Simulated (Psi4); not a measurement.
# SiHF: excited-state calculation (part 1 of 2)

The run: excited-state calculation of SiHF. Method and program: EOM-CCSD/cc-pVTZ, RHF (Psi4 1.11).

The geometry comes from this level: PBE0-D4/def2-TZVP.

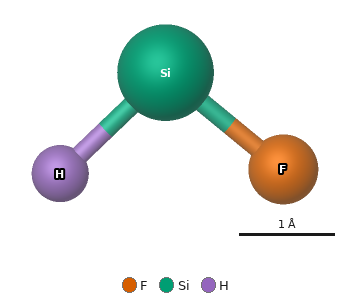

Figure 1. The structure (ball-and-stick view, seen on its broad side). Bond lengths as drawn: F–Si 1.61 Å and H–Si 1.54 Å.

### The input (job.dat)
```
memory 1600 mb

molecule {
  F     -1.090200     0.024400    -0.602300
  Si     0.186800     0.629400     0.173800
  H      0.892400    -0.718600     0.415300
  symmetry c1
}

set {
  basis           cc-pVTZ
  puream          true
  scf_type        pk
  num_frozen_docc 6
  roots_per_irrep [2]
}

result, w = energy("eom-ccsd", return_wfn=True)
```

Hardware: 1 thread of AMD EPYC (Zen 3), 24 GiB of memory available, shared host.

Run as:
```bash
psi4 -i job.dat -o job.out -n 1
```

### Output
```
Psi4 1.11 release

   => Loading Basis Set <=

    Name: CC-PVTZ
    Role: ORBITAL
    Keyword: BASIS

         ---------------------------------------------------------
                                   SCF
                              RHF Reference
                        1 Threads,   1525 MiB Core
         ---------------------------------------------------------

  ==> Geometry <==

    Molecular point group: c1
    Full point group: Cs

    Geometry (in Angstrom), charge = 0, multiplicity = 1:

       Center              X                  Y                   Z               Mass
    ------------   -----------------  -----------------  -----------------  -----------------
         F           -0.917392321951    -0.338738130443    -0.000000000000    18.998403162730
         SI           0.575788968472     0.269122745029     0.000000000000    27.976926534650
         H            1.309933250498    -1.085251569246     0.000000000000     1.007825032230

  Running in c1 symmetry.

  Rotational constants: A =      7.46574  B =      0.55951  C =      0.52051 [cm^-1]
  Rotational constants: A = 223817.26875  B =  16773.80353  C =  15604.34832 [MHz]
  Nuclear repulsion =   48.194575348987868

  Charge       = 0
  Multiplicity = 1
  Electrons    = 24
  Nalpha       = 12
  Nbeta        = 12

  ==> Algorithm <==

  SCF Algorithm Type is PK.
  DIIS enabled.
  MOM disabled.
  Fractional occupation disabled.
  Guess Type is SAD.
  Energy threshold   = 1.00e-08
  Density threshold  = 1.00e-08
  Integral threshold = 1.00e-12

  ==> Primary Basis <==

  Basis Set: CC-PVTZ
    Blend: CC-PVTZ
    Number of shells: 28
    Number of basis functions: 78
    Number of Cartesian functions: 89
    Spherical Harmonics?: true
    Max angular momentum: 3

  ==> Integral Setup <==

  Using in-core PK algorithm.
   Calculation information:
      Number of atoms:                   3
      Number of AO shells:              28
      Number of primitives:             94
      Number of atomic orbitals:        89
      Number of basis functions:        78

      Integral cutoff                 1.00e-12
      Number of threads:                 1

  Performing in-core PK
  Using 9495642 doubles for integral storage.
  We computed 82582 shell quartets total.
  Whereas there are 82621 unique shell quartets.

  ==> DiskJK: Disk-Based J/K Matrices <==

    J tasked:                  Yes
    K tasked:                  Yes
    wK tasked:                  No
    Memory [MiB]:             1144
    Schwarz Cutoff:          1E-12

  Minimum eigenvalue in the overlap matrix is 5.1361708258E-03.
  Reciprocal condition number of the overlap matrix is 1.2430080196E-03.
    Using symmetric orthogonalization.

  ==> Pre-Iterations <==

  SCF Guess: Superposition of Atomic Densities via on-the-fly atomic UHF (no occupation information).

   -------------------------
    Irrep   Nso     Nmo
   -------------------------
     A         78      78
   -------------------------
    Total      78      78
   -------------------------

  ==> Iterations <==

                        Total Energy        Delta E     RMS |[F,P]|

   @RHF iter SAD:  -388.23542982857703   -3.88235e+02   0.00000e+00
   @RHF iter   1:  -388.97050870487681   -7.35079e-01   4.00218e-03 DIIS/ADIIS
   @RHF iter   2:  -388.99238909435866   -2.18804e-02   2.79918e-03 DIIS/ADIIS
   @RHF iter   3:  -389.00463626099537   -1.22472e-02   2.13244e-04 DIIS/ADIIS
   @RHF iter   4:  -389.00486457299075   -2.28312e-04   4.21564e-05 DIIS
   @RHF iter   5:  -389.00487864046659   -1.40675e-05   9.04250e-06 DIIS
   @RHF iter   6:  -389.00487925836558   -6.17899e-07   1.51752e-06 DIIS
   @RHF iter   7:  -389.00487927611488   -1.77493e-08   3.65081e-07 DIIS
   @RHF iter   8:  -389.00487927710031   -9.85438e-10   1.04089e-07 DIIS
   @RHF iter   9:  -389.00487927719240   -9.20863e-11   2.32576e-08 DIIS
   @RHF iter  10:  -389.00487927719792   -5.51381e-12   5.59485e-09 DIIS
  Energy and wave function converged.

  ==> Post-Iterations <==

    Orbital Energies [Eh]
    ---------------------

    Doubly Occupied:

       1A    -68.838089     2A    -26.289264     3A     -6.179594
       4A     -4.281901     5A     -4.281763     6A     -4.279871
       7A     -1.588064     8A     -0.758836     9A     -0.672582
      10A     -0.656571    11A     -0.564160    12A     -0.350606

    Virtual:

      13A      0.022033    14A      0.119020    15A      0.184592
      16A      0.274861    17A      0.339987    18A      0.345138
      19A      0.379926    20A      0.400194    21A      0.413122
      22A      0.424702    23A      0.442651    24A      0.590217
      25A      0.675100    26A      0.907763    27A      0.937520
      28A      1.015520    29A      1.065011    30A      1.083484
      31A      1.133346    32A      1.163543    33A      1.167860
      34A      1.178705    35A      1.182613    36A      1.236837
      37A      1.303017    38A      1.333291    39A      1.367946
      40A      1.440778    41A      1.468937    42A      1.606766
      43A      1.693019    44A      1.922836    45A      2.335532
      46A      2.350783    47A      2.385425    48A      2.424142
      49A      2.661838    50A      2.768676    51A      2.794613
      52A      2.961720    53A      3.142249    54A      3.532980
      55A      3.575734    56A      3.626124    57A      3.801959
      58A      3.857642    59A      4.216888    60A      4.222219
      61A      4.284463    62A      4.917761    63A      5.180971
      64A      5.213421    65A      5.664206    66A      7.387530
      67A      7.387774    68A      7.391478    69A      7.399877
      70A      7.412917    71A      7.424688    72A      7.452837
      73A      8.907497    74A      8.926850    75A      9.161491
      76A      9.201216    77A      9.313437    78A     11.586029

    Final Occupation by Irrep:
              A
    DOCC [    12 ]
    NA   [    12 ]
    NB   [    12 ]

  @RHF Final Energy:  -389.00487927719792

   => Energetics <=

    Nuclear Repulsion Energy =             48.1945753489878683
    One-Electron Energy =                -636.9163057750945427
    Two-Electron Energy =                 199.7168511489087166
    Total Energy =                       -389.0048792771979151

Computation Completed

Properties will be evaluated at   0.000000,   0.000000,   0.000000 [a0]

Properties computed using the SCF density matrix

 Multipole Moments:

 ------------------------------------------------------------------------------------
     Multipole            Electronic (a.u.)      Nuclear  (a.u.)        Total (a.u.)
 ------------------------------------------------------------------------------------

 L = 1.  Multiply by 2.5417464519 to convert [e a0] to [Debye]
 Dipole X            :         -1.6793923            2.1060013            0.4266090
 Dipole Y            :          0.7622076           -0.6919729            0.0702347
 Dipole Z            :         -0.0000000            0.0000000           -0.0000000
 Magnitude           :                                                    0.4323519

 ------------------------------------------------------------------------------------

	total time  =          3 seconds =       0.05 minutes
 MINTS: Wrapper to libmints.

   Calculation information:
      Number of threads:                 1
      Number of atoms:                   3
      Number of AO shells:              28
      Number of SO shells:              28
      Number of primitives:             94
      Number of atomic orbitals:        89
      Number of basis functions:        78

      Number of irreps:                  1
      Integral cutoff                 1.00e-12
      Number of functions per irrep: [  78 ]

 OEINTS: Overlap, kinetic, potential, dipole, and quadrupole integrals
         stored in file 35.

      Computing two-electron integrals...done
      Computed 2299877 non-zero two-electron integrals.
        Stored in file 33.

	Wfn Parameters:
	--------------------
	Wavefunction         = CCSD
	Number of irreps     = 1
	Number of MOs        = 78
	Number of active MOs = 72
	AO-Basis             = NONE
	Semicanonical        = false
	Reference            = RHF
	Print Level          = 1

	IRREP	# MOs	# FZDC	# DOCC	# SOCC	# VIRT	# FZVR
	-----	-----	------	------	------	------	------
	 A	   78	    6	    6	    0	    66	    0
	Transforming integrals...
	IWL integrals will be deleted.
	(OO|OO)...
	Presorting SO-basis two-electron integrals.
	Sorting File: SO Ints (nn|nn) nbuckets = 1
	Constructing frozen core operators
	Starting first half-transformation.
	Sorting half-transformed integrals.
	First half integral transformation complete.
	Starting second half-transformation.
	Two-electron integral transformation complete.
	(OO|OV)...
	Starting second half-transformation.
	Two-electron integral transformation complete.
	(OO|VV)...
	Starting second half-transformation.
	Two-electron integral transformation complete.
	(OV|OO)...
	Starting first half-transformation.
	Sorting half-transformed integrals.
	First half integral transformation complete.
	Starting second half-transformation.
	Two-electron integral transformation complete.
	(OV|OV)...
	Starting second half-transformation.
	Two-electron integral transformation complete.
	(OV|VV)...
	Starting second half-transformation.
	Two-electron integral transformation complete.
	(VV|OO)...
	Starting first half-transformation.
	Sorting half-transformed integrals.
	First half integral transformation complete.
	Starting second half-transformation.
	Two-electron integral transformation complete.
	(VV|OV)...
	Starting second half-transformation.
	Two-electron integral transformation complete.
	(VV|VV)...
	Starting second half-transformation.
	Two-electron integral transformation complete.
	Frozen core energy     =   -396.70946207988408

	Size of irrep 0 of <ab|cd> integrals:     18.975 (MW) /    151.798 (MB)
	Total:                                    18.975 (MW) /    151.798 (MB)

	Size of irrep 0 of <ia|bc> integrals:      1.725 (MW) /     13.800 (MB)
	Total:                                     1.725 (MW) /     13.800 (MB)

	Size of irrep 0 of tijab amplitudes:       0.157 (MW) /      1.255 (MB)
	Total:                                     0.157 (MW) /      1.255 (MB)

	Nuclear Rep. energy          =     48.19457534898787
	SCF energy                   =   -389.00487927719792
	One-electron energy          =    -71.79834702488564
	Two-electron energy          =     31.30835447858440
	Reference energy             =   -389.00487927719746

	total time  =          3 seconds =       0.05 minutes
            **************************
            *                        *
            *        CCENERGY        *
            *                        *
            **************************

    Nuclear Rep. energy (wfn)     =   48.194575348987868
    SCF energy          (wfn)     = -389.004879277197915
    Reference energy    (file100) = -389.004879277197460

    Input parameters:
    -----------------
    Wave function   =     CCSD
    Reference wfn   =     RHF
    Brueckner       =     No
    Memory (Mbytes) =     1600.0
    Maxiter         =     50
    R_Convergence   =     1.0e-07
    E_Convergence   =     1.0e-06
    Restart         =     Yes
    DIIS            =     Yes
    AO Basis        =     NONE
    ABCD            =     NEW
    Cache Level     =     2
    Cache Type      =     LOW
    Print Level     =     1
    Num. of threads =     1
    # Amps to Print =     10
    Print MP2 Amps? =     No
    Analyze T2 Amps =     No
    Print Pair Ener =     No
    Local CC        =     No
    SCS-MP2         =     False
    SCSN-MP2        =     False
    SCS-CCSD        =     False
```

Timing: the Psi4 run behind this (3 atoms in its input) needed 25 s of wall time on one thread of AMD EPYC 7B13 (Zen 3). The machine was shared, so the time is rough.
